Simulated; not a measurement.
A series of calculations on CH8BN

## 1. Relaxation

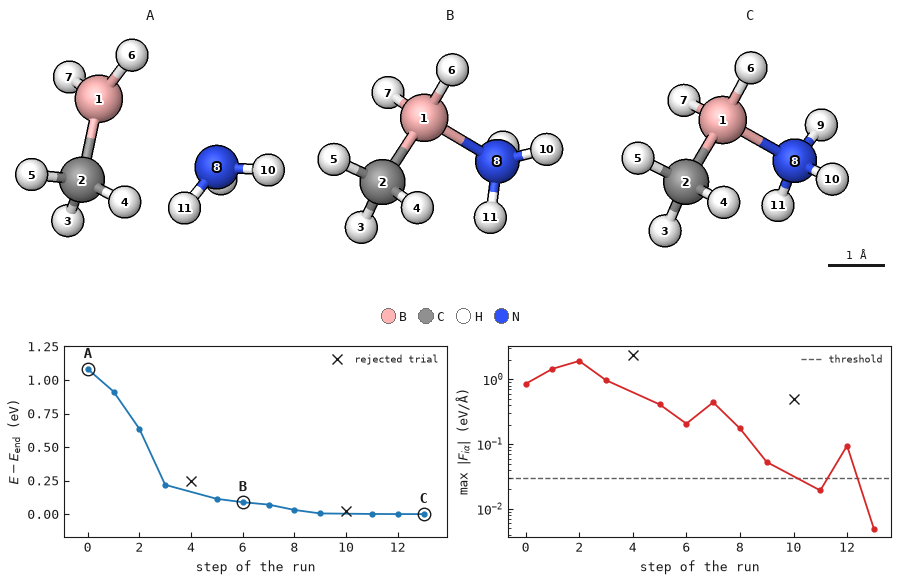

Frames of a relaxation of CH8BN, marked on the history of the run. The picture is a ball-and-stick view, seen at a tilt.

The run was meant to prepare an end point of a later path (reaction) calculation, from a guessed geometry; whether the relaxed structure still is that end point isn't judged here.

All numbers below come from RKS r2SCAN/6-31G*.

Input
```yaml
crystal:
  periodic: [false, false, false]
  atoms:
    - { symbol: B, position_ang: [0.124657, 0.302356, 0.242835] }
    - { symbol: C, position_ang: [-0.031277, 0.380338, 1.821438] }
    - { symbol: H, position_ang: [-1.022703, 0.102129, 2.202027] }
    - { symbol: H, position_ang: [0.749823, -0.151571, 2.380019] }
    - { symbol: H, position_ang: [0.095173, 1.445998, 2.088453] }
    - { symbol: H, position_ang: [1.218629, 0.257677, -0.2509] }
    - { symbol: H, position_ang: [-0.825463, 0.486767, -0.468039] }
    - { symbol: "N", position_ang: [-0.268014, -2.370861, 0.650286] }
    - { symbol: H, position_ang: [-1.118857, -2.881344, 0.427166] }
    - { symbol: H, position_ang: [0.486259, -3.043377, 0.770079] }
    - { symbol: H, position_ang: [-0.411428, -1.893512, 1.558836] }
basis:
  gaussian: { orbitals: "6-31G*" }
hamiltonian:
  xc: r2scan
relax:
  f_tol: 0.03
  max_steps: 50
output:
  orbitals: {}
```

Command:
```bash
dft run input.yaml --threads 1 --pin off --max-ram 2048MiB --backend cpu --events-out ev --progress --plain --runs-dir out
```

### What happens along the run?

Over 11 accepted moves (13 points after the start) the energy falls by 1.082 eV. The largest force component goes from 0.85 to 0.005 eV/Å. The line search rejected the trial steps at points 4, 10 of the run, counted from 0. The forces were under the threshold at step 11 (counted from 0), but the run went on from there. H9 moves most after the best rigid fit: 1.10 Å. By element the largest moves are H 1.10 Å, B 0.65 Å, N 0.44 Å, C 0.14 Å. Near-neighbour distances that change, for instance: B1–N8 2.732 → 1.669 Å, B1–C2 1.588 → 1.611 Å, B1–H6 1.201 → 1.219 Å, N8–H11 1.036 → 1.021 Å. New bonds form, among them: B1–N8 (2.73 → 1.67 Å). Among the angles between lasting bonds that change: H6–B1–H7 118.9° → 112.6°, C2–B1–H6 120.0° → 114.8°, B1–C2–H5 106.0° → 109.7°. From step 0 to 6: H9 moves most (0.69 Å), energy −0.993 eV. From step 6 to 13: H11 moves most (0.64 Å), energy −0.089 eV.

```csv
step,"E − E(0), eV","largest force component, eV/Å",note
0,0.0000,0.8540,
1,-0.1677,1.4547,
2,-0.4460,1.9233,
3,-0.8637,0.9699,
4,-0.8339,2.4195,rejected
5,-0.9683,0.4109,
6,-0.9932,0.2071,
7,-1.0111,0.4422,
8,-1.0509,0.1748,
9,-1.0769,0.0530,
10,-1.0591,0.5014,rejected
11,-1.0809,0.0193,
12,-1.0816,0.0947,
13,-1.0820,0.0050,
```

## 2. Relaxation

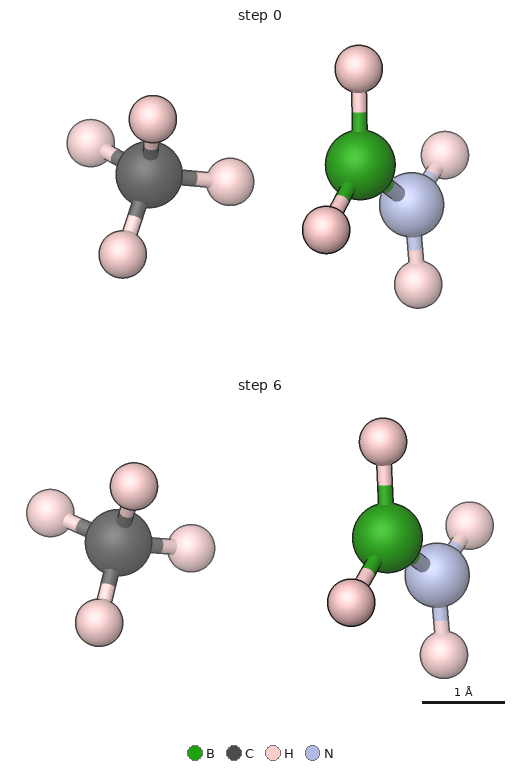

The structure of CH8BN before (top) and after (bottom) a relaxation, at one scale.

The picture is a ball-and-stick view, seen from a free direction.

The run was meant to prepare an end point of a later path (reaction) calculation, from a guessed geometry; whether the relaxed structure still is that end point isn't judged here.

Method: RKS r2SCAN/6-31G*.

The input:
```yaml
crystal:
  periodic: [false, false, false]
  atoms:
    - { symbol: B, position_ang: [0.096467, -0.573693, -0.248916] }
    - { symbol: C, position_ang: [-0.152005, 0.065385, 2.477323] }
    - { symbol: H, position_ang: [-0.806438, 0.145581, 3.352104] }
    - { symbol: H, position_ang: [0.889865, 0.008218, 2.806512] }
    - { symbol: H, position_ang: [-0.281449, 0.954628, 1.853972] }
    - { symbol: H, position_ang: [1.221384, -0.193955, -0.100901] }
    - { symbol: H, position_ang: [-0.802223, 0.134782, -0.603411] }
    - { symbol: "N", position_ang: [-0.187822, -1.999473, -0.046689] }
    - { symbol: H, position_ang: [-1.103274, -2.402441, -0.188389] }
    - { symbol: H, position_ang: [0.520752, -2.666713, 0.224371] }
    - { symbol: H, position_ang: [-0.398458, -0.837718, 1.896224] }
basis:
  gaussian: { orbitals: "6-31G*" }
hamiltonian:
  xc: r2scan
relax:
  f_tol: 0.03
  max_steps: 50
```

Run as
```bash
dft run input.yaml --threads 1 --pin off --max-ram 2048MiB --backend cpu --events-out ev --progress --plain --runs-dir out
```

**Summarise the run.**

After 6 geometry steps the energy has fallen by 0.291 eV. The largest force component goes from 2.5 to 0.016 eV/Å. The largest move after the best rigid fit is that of H11, 0.55 Å. By element the largest moves are H 0.55 Å, C 0.39 Å, B 0.34 Å, N 0.33 Å. Some distances before and after: B1–N8 1.468 → 1.394 Å, C2–H11 1.102 → 1.093 Å.

Limits of the set-up: the start holds two separate molecules, 2.2 Å apart at their closest, whose relative position is a soft coordinate and is computed without a dispersion correction.

## 3. Path

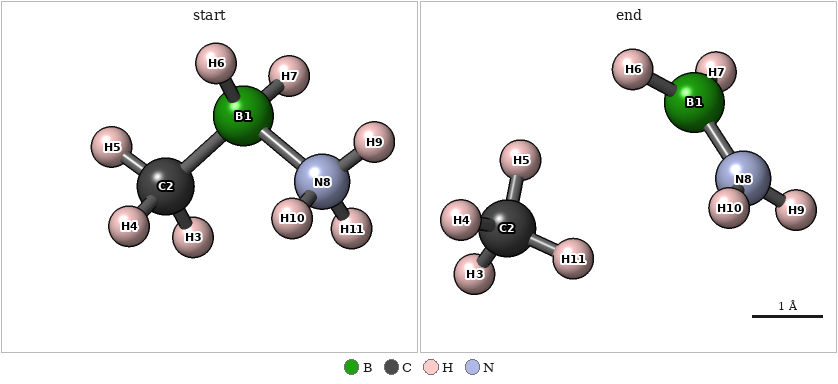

The two relaxed end points of a path for CH$_{8}$BN. Style: ball-and-stick. Shown at a tilt.

Theory: RKS r2SCAN/6-31G*.

Settings: 7 movable images; climbing image; force threshold 0.05 eV/Å; iteration limit 60.

Start:
```xyz
11

B    -0.0848   -0.3020    0.4193
C     0.0810    0.3576    1.8797
H    -0.7919    0.2088    2.5378
H     0.9670    0.0009    2.4318
H     0.2037    1.4449    1.7826
H     0.9046   -0.2310   -0.2897
H    -1.1070    0.0073   -0.1691
N    -0.2645   -1.9429    0.6641
H    -0.3749   -2.4401   -0.2196
H     0.5486   -2.3309    1.1449
H    -1.0848   -2.1377    1.2403
```

End:
```xyz
11

B     0.1211   -0.8962   -0.5287
C    -0.2333    0.3991    2.7294
H    -0.7978    0.6849    3.6216
H     0.8374    0.4202    2.9506
H    -0.4494    1.1008    1.9191
H     1.2177   -0.4227   -0.4118
H    -0.8173   -0.2582   -0.9210
N    -0.0700   -2.2381   -0.2052
H    -0.9628   -2.7071   -0.2798
H     0.6710   -2.8391    0.1303
H    -0.5198   -0.6089    2.4177
```

### What barrier does the band find between them, and by what path?

The highest point, image 4, lies 174.2 kJ/mol above the start and 212.1 kJ/mol above the end; the end is at −37.9 kJ/mol relative to the start. Breaking: B1–C2 (1.61 → 1.84 at the top → 3.52 Å), N8–H11 (1.02 → 1.35 at the top → 3.12 Å). Forming: C2–H11 (2.83 → 1.37 at the top → 1.09 Å). The band is converged.

Energies of the converged images:

| image | path (Å) | E (kJ/mol) |
| --- | --- | --- |
| 0 | 0.00 | 0.0 |
| 1 | 0.62 | 3.2 |
| 2 | 1.24 | 8.8 |
| 3 | 1.87 | 59.9 |
| 4 | 2.49 | 174.2 |
| 5 | 3.26 | 27.6 |
| 6 | 4.03 | -27.0 |
| 7 | 4.80 | -37.3 |
| 8 | 5.57 | -37.9 |

The geometry at the top of the path:

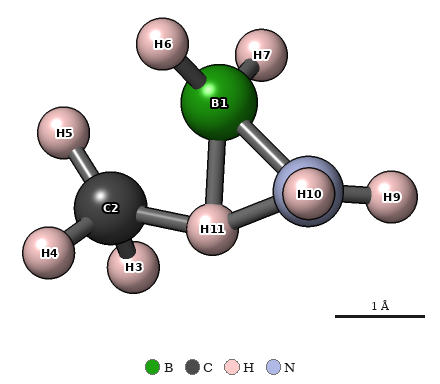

Cost: 2.3 min on 1 thread of Intel(R) Xeon(R) 6975P-C (Granite Rapids), on a shared host, peak memory 0.14 GiB.
